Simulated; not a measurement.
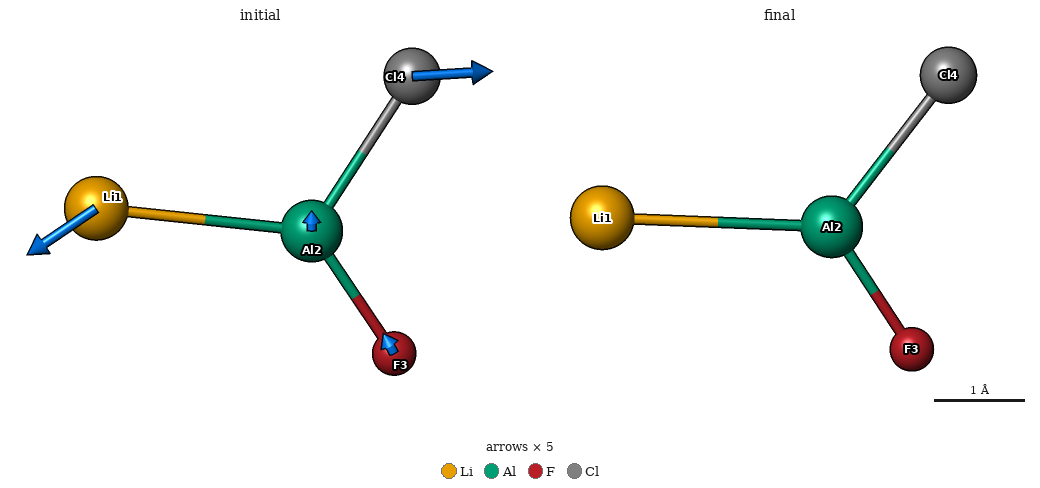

The structure of LiAlClF before (left) and after (right) a relaxation, at one scale. The blue arrows give the displacements, magnified 5 times.

A ball-and-stick model, seen face on.

Level of theory: RKS PBE0-D4/def2-TZVP.

The input:
```yaml
crystal:
  periodic: [false, false, false]
  atoms:
    - {symbol: Li, position_ang: [-0.366400, 0.563240, 2.246020]}
    - {symbol: Al, position_ang: [-0.015950, -0.169120, -0.065590]}
    - {symbol: F, position_ang: [-0.138880, -1.698300, -0.758850]}
    - {symbol: Cl, position_ang: [0.521230, 1.304170, -1.421580]}
basis:
  gaussian: {orbitals: def2-TZVP}
hamiltonian: {xc: pbe0, dispersion: d4}
relax: {f_tol: 0.005, max_steps: 200}
```

Command:
```bash
dft run in.yaml --threads 2 --pin off --events-out ev --progress --plain --max-ram 4352MiB
```

Summarise the run.

The energy falls by 10.0 kJ/mol in 6 geometry steps. Largest force component: 1.2 eV/Å at the start, 0.0014 eV/Å at the end. The atom that moves furthest after the best rigid fit is Li1 (0.19 Å). Largest moves by element: Li 0.19 Å, Cl 0.19 Å, F 0.05 Å, Al 0.05 Å. Among the contacts that change: Li1–Al2 2.450 → 2.595 Å, Al2–Cl4 2.073 → 2.148 Å, Al2–F3 1.683 → 1.669 Å. Among the angles between lasting bonds that change: Li1–Al2–Cl4 116.2° → 124.7°, Li1–Al2–F3 130.5° → 126.0°, F3–Al2–Cl4 113.3° → 109.3°.

Timing: the PBE0-D4/def2-TZVP relaxation behind this (4 atoms in its input) needed 4.8 s of wall time on 2 threads of AMD EPYC 9R45. The host was shared with other jobs. The program was a development build.
